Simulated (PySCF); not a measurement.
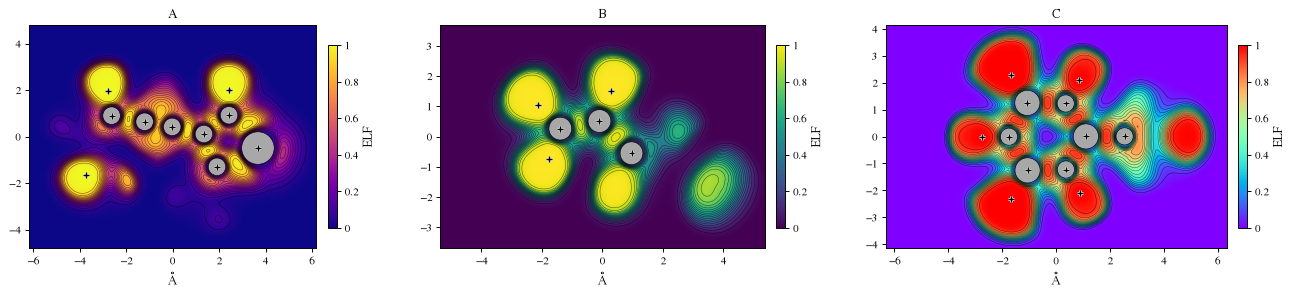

The ELF of 3 systems, each on a plane through atoms (crosses mark nuclei in the plane; grey discs cover the cores).

These are results of PBE0/pcSseg-1, SCF density, gas phase, non-relativistic in PySCF, not measurements.

System 1: C9H14Si (SMILES CCCC#CC1=C[SiH2][C@H]1C), the plane of atoms C5, C6 and C9. Geometry: GFN2-xTB.

```tsv
atom	x (Å)	y (Å)	z (Å)
C	2.7117	-0.5830	1.6742
C	2.7918	-1.5892	0.5335
C	2.4926	-0.9371	-0.8231
C	1.1351	-0.4394	-0.8853
C	-0.0034	-0.0437	-0.9230
C	-1.3150	0.4436	-0.9238
C	-2.3190	0.2611	-1.8063
Si	-3.5543	1.3045	-0.8483
C	-1.9023	1.3285	0.1618
C	-1.8810	0.6906	1.5419
H	1.7245	-0.1271	1.7044
H	3.4493	0.2064	1.5418
H	2.8975	-1.0706	2.6286
H	2.0758	-2.3957	0.7072
H	3.7920	-2.0278	0.4992
H	3.1818	-0.1025	-0.9879
H	2.6431	-1.6666	-1.6252
H	-2.2759	-0.3122	-2.7190
H	-3.9725	2.5848	-1.4189
H	-4.6713	0.6200	-0.1987
H	-1.3865	2.2916	0.2082
H	-2.3708	-0.2813	1.5181
H	-2.3985	1.3197	2.2639
H	-0.8565	0.5454	1.8861
```

System 2: C5H8F2O (SMILES C=C[C@H](CF)OCF), the plane of atoms C3, C2 and H11. Geometry: GFN2-xTB.

```xyz
16

C    -2.1615   -1.3541    0.1562
C    -1.2674   -0.5809   -0.4277
C    -0.0506   -0.0373    0.2647
C    -0.2992    1.4197    0.6996
F    -1.2768    1.4483    1.6593
O     1.0392   -0.1009   -0.6563
C     2.2890   -0.1676   -0.1244
F     2.7045    1.0480    0.3851
H    -2.0634   -1.6620    1.1843
H    -3.0381   -1.6970   -0.3650
H    -1.3664   -0.2655   -1.4558
H     0.1787   -0.6326    1.1615
H     0.5974    1.8657    1.1391
H    -0.6480    2.0210   -0.1451
H     2.3718   -0.8789    0.7147
H     2.9832   -0.4171   -0.9341
```

System 3: CH7B3N4, the plane of atoms N4, B5 and N6. Geometry: PBE0-D3(BJ)/def2-SVP.

```xyz
15

C     2.9852    0.2486   -0.4336
N     1.9867    0.2254    0.3273
B     0.5813    0.0758    0.0632
N    -0.2624    1.2176   -0.1440
B    -1.6668    1.1019   -0.3445
N    -2.2316   -0.2094   -0.3380
B    -1.4458   -1.3827   -0.1275
N    -0.0463   -1.2144    0.0700
H     4.0059    0.3751   -0.0272
H     2.9288    0.1489   -1.5382
H     0.1576    2.1376   -0.1363
H    -2.3562    2.0815   -0.5165
H    -3.2282   -0.3099   -0.4744
H    -1.9503   -2.4827   -0.1188
H     0.5284   -2.0314    0.2287
```

Question: Match each panel to its system.

Answer: Panel A is system 1, C9H14Si: the plane holds C, Si and H. C–C (1.21 Å): the ELF peaks at about 0.85 between the atoms (a short, multiple covalent bond). Panel B is system 2, C5H8F2O: the plane holds C and H. C–C (1.32 Å): the ELF peaks at about 0.90 between the atoms; a multiple bond. Panel C is system 3, CH7B3N4: the plane holds N, B and H. B–N (1.42 Å): the ELF peaks at about 0.95 between the atoms: a short, strongly polar bond.

Timing: 3 timed runs behind this (PBE0/pcSseg-1 NMR shielding; inputs of 15 to 24 atoms) needed 50 s to 2.4 min of wall time each, on one thread of Arm Neoverse N1. The hosts were shared with other jobs.
